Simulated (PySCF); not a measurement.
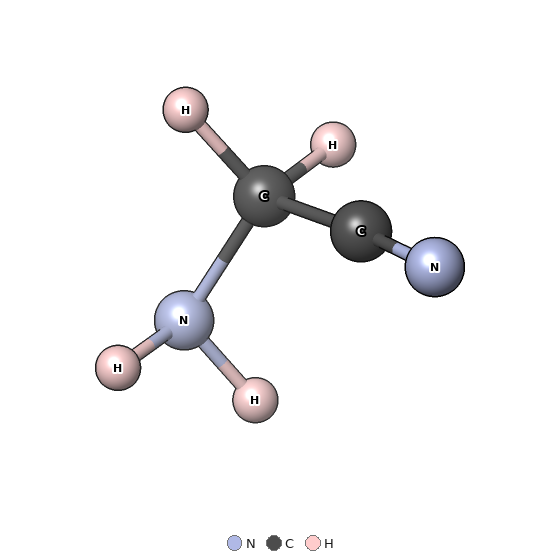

Structure of C₂H₄N₂, SMILES N#CCN.

Simulated rotational absorption lines between 75 and 110 GHz at 8 K: rigid rotor with the equilibrium constants and dipole of one optimised conformer (PBE0-D3(BJ)/def2-SVP, PySCF), commonest isotopes; no centrifugal distortion, hyperfine structure, internal rotation or nuclear-spin weights; lines within 1 MHz of each other are summed. Lines of different type are drawn apart.

**What are the rotational constants, and what kind of rotor is it?**

Rotational constants A, B, C = 30.13, 4.806, 4.352 GHz; Ray's κ = −0.96, a near-prolate asymmetric top.

**Assign the strongest lines, as J(Ka,Kc).**

```csv
GHz,upper,lower,type,relative intensity
81.72,"9(0,9)","8(0,8)",a,1.00
80.22,"9(1,9)","8(1,8)",a,0.86
84.28,"9(1,8)","8(1,7)",a,0.85
90.62,"10(0,10)","9(0,9)",a,0.82
89.09,"10(1,10)","9(1,9)",a,0.71
93.59,"10(1,9)","9(1,8)",a,0.68
99.49,"11(0,11)","10(0,10)",a,0.61
97.95,"11(1,11)","10(1,10)",a,0.54
```

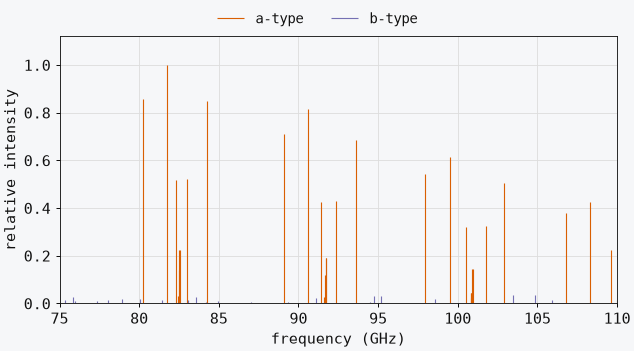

Known limits of this run: coarse grid, loose stop and no frequency check, small forces are noise and the end may be a saddle.

The PBE0-D3(BJ)/def2-SVP geometry optimisation behind this (8 atoms in its input) took 16 s of wall time on one thread of Arm Neoverse N1, with a peak memory of 0.32 GiB. The host was shared with other jobs, which can slow a run.
